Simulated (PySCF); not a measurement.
**C2H4NOSi: property calculation**

- system: C2H4NOSi, multiplicity 2, SMILES C[SiH]N=C=O
- method: TPSSh/cc-pVDZ, UKS (PySCF 2.14.0)

The geometry comes from this level: PBE0-D4/def2-TZVP.

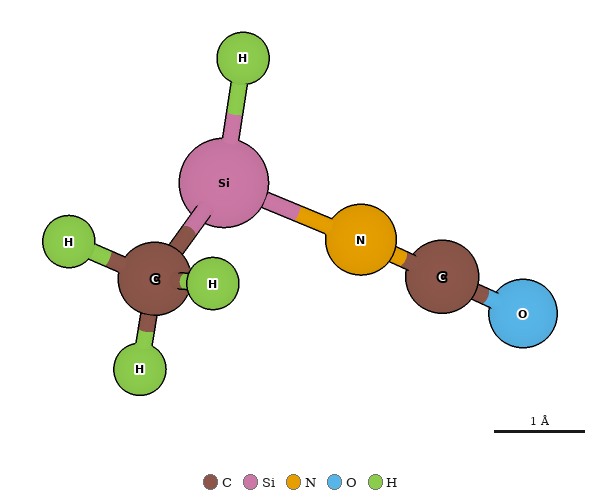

Figure 1. The input geometry (ball-and-stick view, seen at a tilt).

Input file (job.py)
```python
from pyscf import gto, dft

molecule = gto.M(
    atom='''
C     -0.436149     1.769729     2.330599
Si    -0.036094     1.355501    -1.146875
N      0.277790    -1.797507    -1.826609
C     -0.052345    -3.821593    -2.769772
O     -0.329001    -5.822435    -3.648872
H      1.181079     0.964894     3.336123
H     -2.150697     0.836393     2.996350
H     -0.563516     3.776807     2.795661
H      2.276175     2.650719    -2.098541
''',
    unit='bohr',
    verbose=3,
    basis='cc-pvdz',
    max_memory=1860,
    spin=1,
)

mf = dft.UKS(molecule, xc='tpssh')
mf.conv_tol = 1e-12
mf.grids.level = 4
mf.kernel()

energy = mf.e_tot
print('E = %.10f Eh' % energy)
mf.analyze()
quad = mf.quad_moment()
```

Run on 1 thread of Arm Neoverse V1, 24 GiB of memory available, shared host.

Launched with:
```bash
OMP_NUM_THREADS=1 python job.py
```

What the program printed
```
WARN: HOMO -0.171117562881267 >= LUMO -0.171117562881268

converged SCF energy = -498.124852520694  <S^2> = 0.75213462  2S+1 = 2.0021335
E = -498.1248525207 Eh
**** MO energy ****
                             alpha | beta                alpha | beta
MO #1   energy= -66.0361261567038  | -66.033249875965   occ= 1 | 1
MO #2   energy= -19.1089367430363  | -19.1076688070369  occ= 1 | 1
MO #3   energy= -14.2748989211316  | -14.274145178017   occ= 1 | 1
MO #4   energy= -10.2535867633557  | -10.2528566901514  occ= 1 | 1
MO #5   energy= -10.1268142905312  | -10.1259291245317  occ= 1 | 1
MO #6   energy= -5.25183151367607  | -5.24824116642226  occ= 1 | 1
MO #7   energy= -3.60244490331302  | -3.598387401109    occ= 1 | 1
MO #8   energy= -3.60006421221627  | -3.59479181274502  occ= 1 | 1
MO #9   energy= -3.59700863086535  | -3.59319186553623  occ= 1 | 1
MO #10  energy= -1.08012933347456  | -1.07814175811172  occ= 1 | 1
MO #11  energy= -0.913718953101513 | -0.910531956184943 occ= 1 | 1
MO #12  energy= -0.700303393578031 | -0.696509788681072 occ= 1 | 1
MO #13  energy= -0.590261986946198 | -0.583731715889888 occ= 1 | 1
MO #14  energy= -0.47916915786326  | -0.476671765224316 occ= 1 | 1
MO #15  energy= -0.444371862608503 | -0.441204977726447 occ= 1 | 1
MO #16  energy= -0.442205824097932 | -0.437302105559703 occ= 1 | 1
MO #17  energy= -0.427797442938973 | -0.418902005252811 occ= 1 | 1
MO #18  energy= -0.405816113611092 | -0.400419432453976 occ= 1 | 1
MO #19  energy= -0.392022148908616 | -0.387689553524584 occ= 1 | 1
MO #20  energy= -0.341871692534016 | -0.335980214804592 occ= 1 | 1
MO #21  energy= -0.308812790053908 | -0.296704600254367 occ= 1 | 1
MO #22  energy= -0.278125180578304 | -0.275814448556931 occ= 1 | 1
MO #23  energy= -0.196191093240309 | -0.103225101622802 occ= 1 | 0
MO #24  energy= 0.0174345477792803 | 0.0278535751937934 occ= 0 | 0
MO #25  energy= 0.0261383583953148 | 0.0414040462242795 occ= 0 | 0
MO #26  energy= 0.0477419362559344 | 0.0568642232685113 occ= 0 | 0
MO #27  energy= 0.0705236210053926 | 0.075692449938686  occ= 0 | 0
MO #28  energy= 0.0948591820789844 | 0.106676508040703  occ= 0 | 0
MO #29  energy= 0.107820408744969  | 0.115494780394072  occ= 0 | 0
MO #30  energy= 0.122576867041323  | 0.126465136033195  occ= 0 | 0
MO #31  energy= 0.128992074700735  | 0.139988136713895  occ= 0 | 0
MO #32  energy= 0.166961543412359  | 0.173788575966439  occ= 0 | 0
MO #33  energy= 0.260707872587292  | 0.269812417971705  occ= 0 | 0
MO #34  energy= 0.289125945650275  | 0.296066678655376  occ= 0 | 0
MO #35  energy= 0.297543854076914  | 0.320047630768561  occ= 0 | 0
MO #36  energy= 0.327338471520919  | 0.34164290347913   occ= 0 | 0
MO #37  energy= 0.353170993356495  | 0.36536656447273   occ= 0 | 0
MO #38  energy= 0.355998826849412  | 0.377028398181408  occ= 0 | 0
MO #39  energy= 0.411839354769312  | 0.423076785084886  occ= 0 | 0
MO #40  energy= 0.426152446138736  | 0.435284480764688  occ= 0 | 0
MO #41  energy= 0.458756574697333  | 0.46654815460267   occ= 0 | 0
MO #42  energy= 0.492706800378141  | 0.504649773783758  occ= 0 | 0
MO #43  energy= 0.509793481006575  | 0.517617775758868  occ= 0 | 0
MO #44  energy= 0.542817523137332  | 0.552398950571799  occ= 0 | 0
MO #45  energy= 0.5554510840456    | 0.569575378122511  occ= 0 | 0
MO #46  energy= 0.55891657068543   | 0.579305327721497  occ= 0 | 0
MO #47  energy= 0.628467706004372  | 0.63037609814685   occ= 0 | 0
MO #48  energy= 0.63794693135275   | 0.644346830828775  occ= 0 | 0
MO #49  energy= 0.666272100159897  | 0.671805428495662  occ= 0 | 0
MO #50  energy= 0.700197242686621  | 0.70475831656208   occ= 0 | 0
MO #51  energy= 0.764353806781427  | 0.771125534015331  occ= 0 | 0
MO #52  energy= 0.839421737453806  | 0.853859118259525  occ= 0 | 0
MO #53  energy= 0.855034582100936  | 0.860972074317387  occ= 0 | 0
MO #54  energy= 0.87425732806917   | 0.880970891717002  occ= 0 | 0
MO #55  energy= 0.897077909055031  | 0.904224815875966  occ= 0 | 0
MO #56  energy= 1.03207446554448   | 1.03612860586249   occ= 0 | 0
MO #57  energy= 1.04284838341537   | 1.04617430774777   occ= 0 | 0
MO #58  energy= 1.05128096105828   | 1.05795044054031   occ= 0 | 0
MO #59  energy= 1.06166670846713   | 1.06742107776062   occ= 0 | 0
MO #60  energy= 1.08871873858917   | 1.09292172675057   occ= 0 | 0
MO #61  energy= 1.1031021186429    | 1.10669610369511   occ= 0 | 0
MO #62  energy= 1.10791672225387   | 1.11331427254745   occ= 0 | 0
MO #63  energy= 1.14654605156276   | 1.1493174516638    occ= 0 | 0
MO #64  energy= 1.22641244001388   | 1.23235562581677   occ= 0 | 0
MO #65  energy= 1.31567503471981   | 1.31884956064842   occ= 0 | 0
MO #66  energy= 1.40683431016785   | 1.4095259163564    occ= 0 | 0
MO #67  energy= 1.41427182029778   | 1.41626234045963   occ= 0 | 0
MO #68  energy= 1.46522170561116   | 1.47269302362308   occ= 0 | 0
MO #69  energy= 1.47510453332823   | 1.49524695858301   occ= 0 | 0
MO #70  energy= 1.52425828805259   | 1.53804858199594   occ= 0 | 0
MO #71  energy= 1.6184197567736    | 1.62454078818171   occ= 0 | 0
MO #72  energy= 1.64236464621385   | 1.64576466053298   occ= 0 | 0
MO #73  energy= 1.66093139175097   | 1.66327961485496   occ= 0 | 0
MO #74  energy= 1.71394845737454   | 1.71919647457738   occ= 0 | 0
MO #75  energy= 1.73882001640452   | 1.74566181489545   occ= 0 | 0
MO #76  energy= 1.84241905955266   | 1.84720969442899   occ= 0 | 0
MO #77  energy= 1.87536921217926   | 1.88084771830626   occ= 0 | 0
MO #78  energy= 1.94495454168639   | 1.95322246407405   occ= 0 | 0
MO #79  energy= 1.97807648237694   | 1.98616854069386   occ= 0 | 0
MO #80  energy= 1.99569438053808   | 2.0021366923689    occ= 0 | 0
MO #81  energy= 2.13043129487915   | 2.13270333162266   occ= 0 | 0
MO #82  energy= 2.14642903457582   | 2.15098490956796   occ= 0 | 0
MO #83  energy= 2.29113117756416   | 2.29436894808264   occ= 0 | 0
MO #84  energy= 2.3301981970999    | 2.33573256304686   occ= 0 | 0
MO #85  energy= 2.43297543425423   | 2.43573735867347   occ= 0 | 0
MO #86  energy= 2.46050689025143   | 2.46463031900941   occ= 0 | 0
MO #87  energy= 2.4777452509361    | 2.48024525354397   occ= 0 | 0
MO #88  energy= 2.6169786760075    | 2.6207948474207    occ= 0 | 0
MO #89  energy= 2.61710326938309   | 2.62091695698858   occ= 0 | 0
MO #90  energy= 2.7416089289592    | 2.74484853816322   occ= 0 | 0
MO #91  energy= 2.92676373761422   | 2.93023302564176   occ= 0 | 0
MO #92  energy= 3.31261814809285   | 3.31430715884709   occ= 0 | 0
MO #93  energy= 3.31687705644419   | 3.32049943596927   occ= 0 | 0
MO #94  energy= 3.48054272549632   | 3.48262031855546   occ= 0 | 0

To work with the spin densities directly, `use mulliken_meta_spin()` only printing them here.

 ** Mulliken spin pop alpha/beta on meta-lowdin orthogonal AOs **
 ** Mulliken Spin Density (per atom)  **
spin density of  0 C =      0.02461
spin density of  1 Si =      0.82027
spin density of  2 N =      0.01871
spin density of  3 C =      0.03527
spin density of  4 O =      0.04328
spin density of  5 H =      0.02919
spin density of  6 H =     -0.00096
spin density of  7 H =     -0.00200
spin density of  8 H =      0.03162
 ** Mulliken pop alpha/beta on meta-lowdin orthogonal AOs **
 ** Mulliken atomic charges   ( Nelec_alpha | Nelec_beta ) **
charge of  0C =     -0.52510  (     3.27485      3.25025 )
charge of  1Si =      0.61287  (     7.10370      6.28343 )
charge of  2N =     -0.46864  (     3.74368      3.72497 )
charge of  3C =      0.45829  (     2.78849      2.75322 )
charge of  4O =     -0.32446  (     4.18387      4.14059 )
charge of  5H =      0.11638  (     0.45641      0.42721 )
charge of  6H =      0.11712  (     0.44096      0.44192 )
charge of  7H =      0.11718  (     0.44041      0.44241 )
charge of  8H =     -0.10365  (     0.56764      0.53601 )
Dipole moment(X, Y, Z, Debye): -0.12569,  1.79521,  1.43740
Traceless quadrupole moment (Debye*A):
```

Key numbers

- outcome: converged
- total energy: −498.124853 hartree
- basis functions: 94
- ⟨S²⟩: 0.752
- dipole moment: 2.30 D
- wall time: 93 s
- peak memory: 0.52 GiB
